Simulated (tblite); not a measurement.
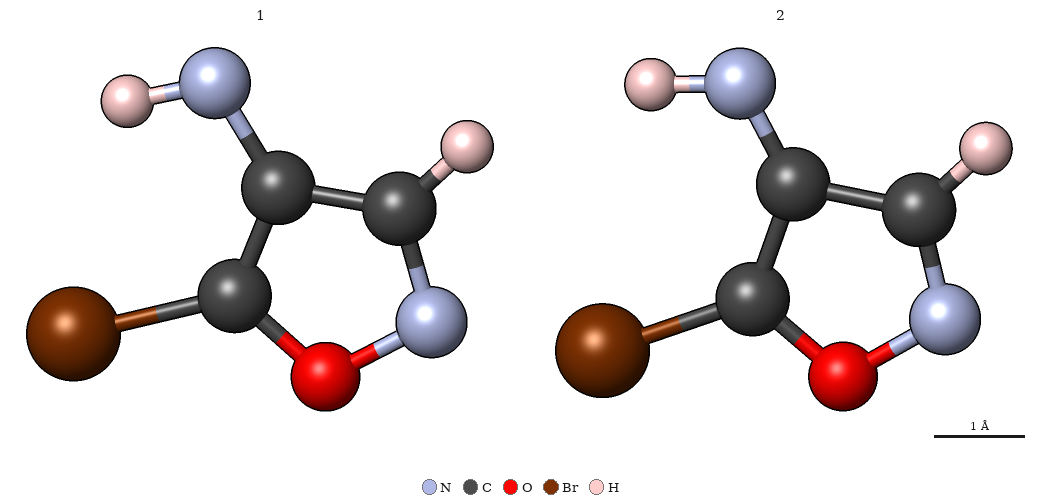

Two geometries of C₃H₂BrN₂O (multiplicity 2), drawn at one scale. One is the start of a relaxation, the other its converged end. A ball-and-stick model, seen at a tilt.

Computed with GFN2-xTB geometry optimisation, gas phase in tblite. 

Q: Which geometry has the lower energy?

A: Structure 2 is the relaxed one. The largest move after the best rigid fit is that of the Br atom, 0.21 Å. Largest moves by element: Br 0.21 Å, H 0.20 Å, N 0.08 Å, C 0.07 Å, O 0.03 Å. Some distances before and after: C–N 1.384 → 1.289 Å, Br–C 1.912 → 1.842 Å, C–N 1.352 → 1.289 Å, C–C 1.371 → 1.433 Å. Among the angles between lasting bonds that change: C–N–H 106.8° → 114.4°, N–C–C 127.3° → 133.1°, O–C–Br 123.4° → 118.8°. Over 24 geometry steps the energy falls by 11.4 kcal/mol.

Time and hardware: the GFN2-xTB geometry optimisation behind this (9 atoms in its input) took 0.13 s on one thread of Arm Neoverse V1, with a peak memory of 0.16 GiB. The host was shared with other jobs.
